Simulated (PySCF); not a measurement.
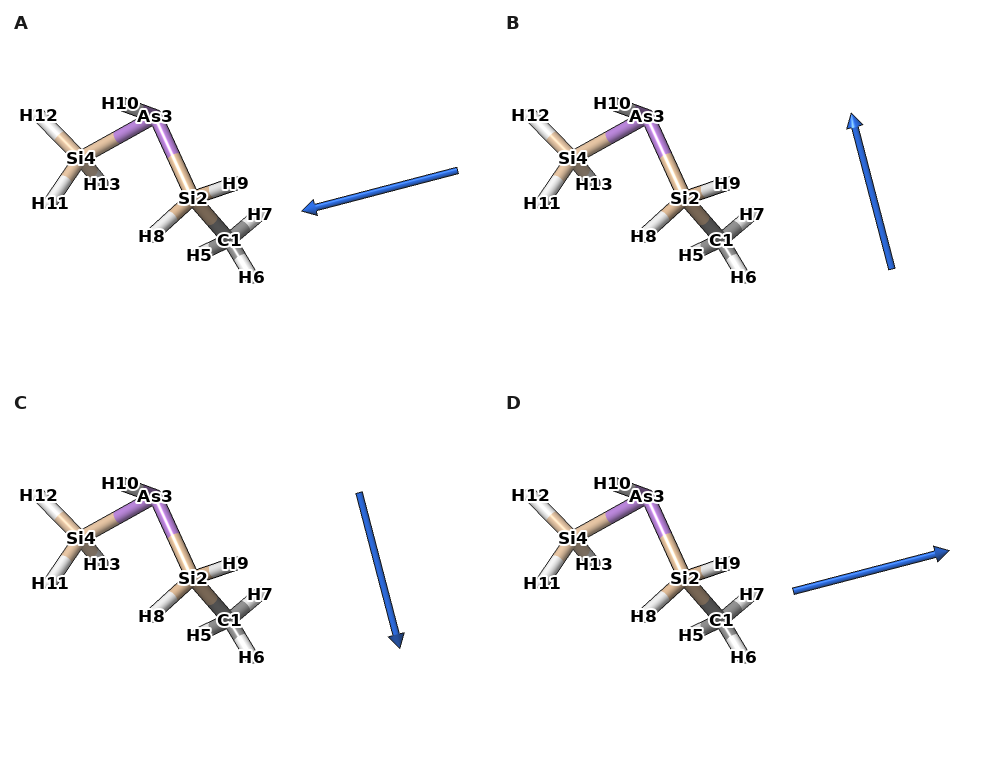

The same molecule four times, each with an arrow. The geometry was computed by an optimisation with GFN2-xTB. No frequency run is at hand to confirm it as a minimum. Properties computed with ωB97X-D/def2-SVPD, gas phase (PySCF 2.14.0).

> Which arrow points along the dipole moment, from the negative to the positive end?

C. The dipole moment is 0.58 D; it points from the side of H10, H12 to the side of H6 (the outermost atoms at the two ends).

The geometry is semi-empirical. Around As, Si such bond lengths and angles can be off by a tenth of an ångström or more and by several degrees, and values that hang on the shape move with them.

Run time: the TDDFT wB97X-D/def2-SVPD run behind this (13 atoms in its input) needed 28 s of wall time on one thread (processor not recorded).
